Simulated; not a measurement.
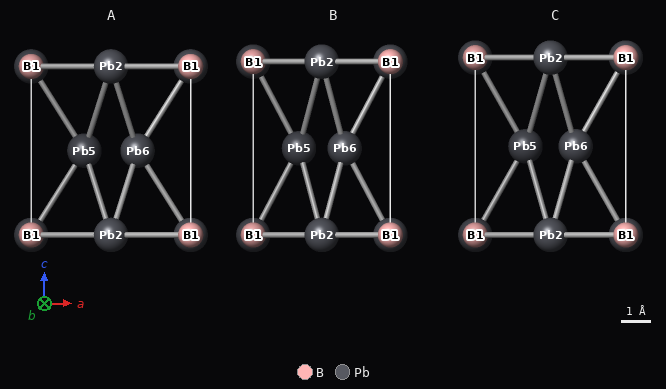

3 geometries from one relaxation of a crystal of BPb5 (a generated structure, set up in P6/mmm) (coarse preliminary run), in shuffled order. A ball-and-stick model of the cell of the calculation, seen along the b axis.

Computed with an electronic-structure code, DFT PBE, scalar-relativistic, plane waves, PAW. (plane-wave cutoff 420 eV; k-point mesh 6 × 6 × 4; occupations gaussian; smearing width 0.1 eV; no spin polarisation; cell and atoms relaxed; force threshold 0.04 eV/Å; at most 70 steps)

### Put them in the order of the run, from the start to the converged end.

B, C, A. They are steps 0, 2, 7, at +3.135 eV per cell of the calculation, +0.321 eV per cell of the calculation relative to the last. After 5 accepted moves (7 points after the start) the energy has fallen by 3.135 eV per cell of the calculation. All forces vanish by symmetry, so only the cell relaxes. The pressure goes from 20.17 to 0.02 GPa. The SCF was repeated twice at an unchanged geometry on a basis and grid sized afresh for the cell, which shifted the energy by 39.8 meV per cell of the calculation at most. No atom moves by more than 0.005 Å relative to the cell. The volume changes by +31.5 %, with a = b 5.501 → 6.398 Å (+16.3 %), c 6.025 → 5.858 Å (−2.8 %). Among the contacts that change: B–Pb 2.751 → 3.199 Å, Pb–Pb 2.751 → 3.199 Å, Pb–Pb 3.406 → 3.463 Å. Among the angles between lasting bonds that change: Pb–Pb–Pb 124.4° → 115.5°, Pb–Pb–Pb 153.0° → 149.1°. The space group stays P6/mmm (No. 191). The run took 55 s on 1 thread of AMD EPYC 7B13 (Zen 3), on a shared host, peak memory 0.56 GiB.
